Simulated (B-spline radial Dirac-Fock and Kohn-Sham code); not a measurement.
The radon atom. Method: a Dirac–Hartree–Slater potential; 1 + βP₂(cos θ) + (δ + γ cos²θ) sin θ cos φ with E1 and E1–E2 terms (computed with a radial B-spline solver).

Predict the main features of the following plot. Angular distribution of photoelectrons from M2 (3p1/2) in the plane of the polarisation E (up) and the photon direction k (right), relative to an isotropic one.

At 6.00 keV, β = 1.470, γ = 0.198 and δ = 0.016. At 6.00 keV the emission 45° forward of E is 1.1 times that 45° backward, and the lobe peaks 3.0° from E towards k.

The computed plot:

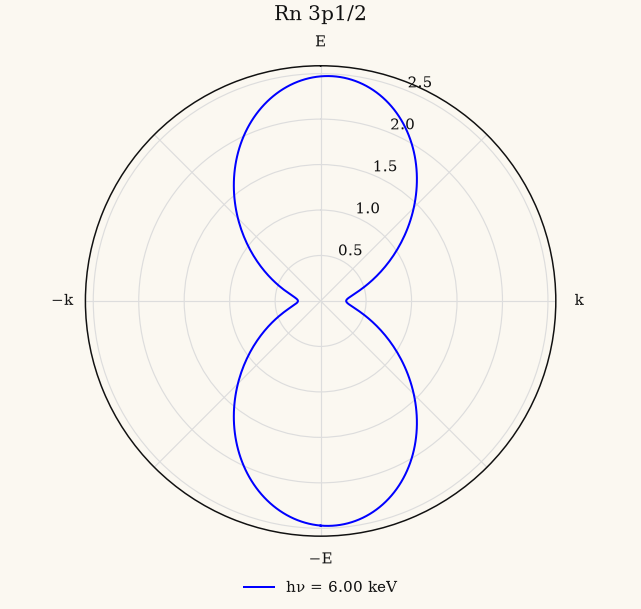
